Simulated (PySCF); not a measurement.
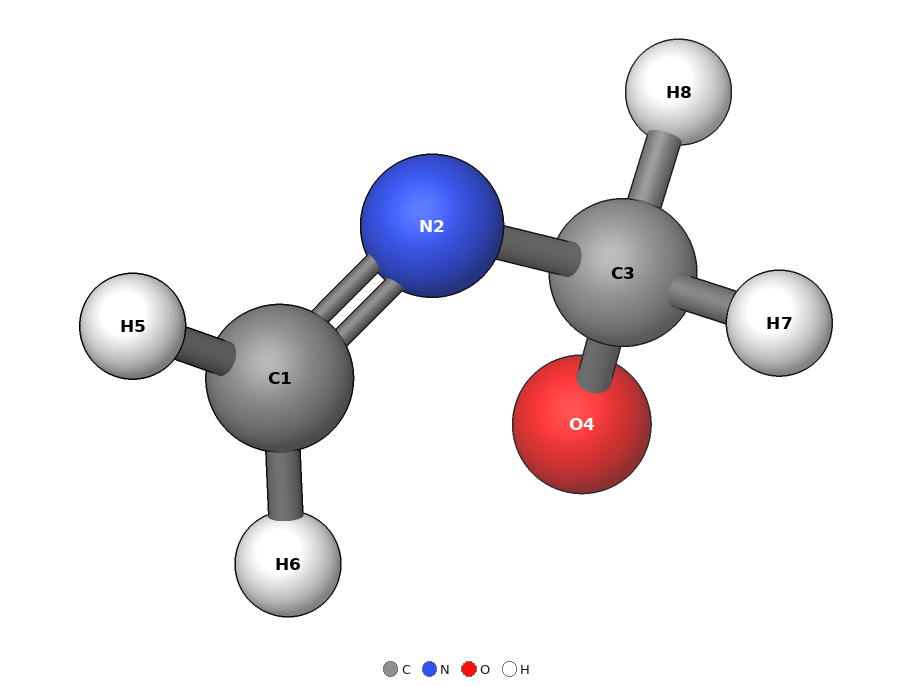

Charge 0, doublet. The geometry was computed by an optimisation with GFN2-xTB. No frequency run is at hand to confirm it as a minimum. Properties computed with UKS B3LYP, pcH-1 on C H N O, non-relativistic (PySCF 2.14.0).

Give the isotropic hyperfine couplings (Fermi-contact term alone) of C1, N2, C3, O4, H5, H6, H7, H8.

```tsv
atom	isotope	a_iso (MHz)
C1	13C	−2.0
N2	14N	0.9
C3	13C	−51.4
O4	17O	−45.1
H5	1H	12.6
H6	1H	17.3
H7	1H	315.2
H8	1H	236.2
```

The run warned: orbitally degenerate or nearly so: second-order g, spin-orbit hyperfine and D do not apply.

Cost: the PySCF run behind this (8 atoms in its input) took 41 s on one thread of Intel Xeon at 2.5 GHz, with a peak memory of 0.46 GiB. The host was shared with other jobs, which can slow a run.
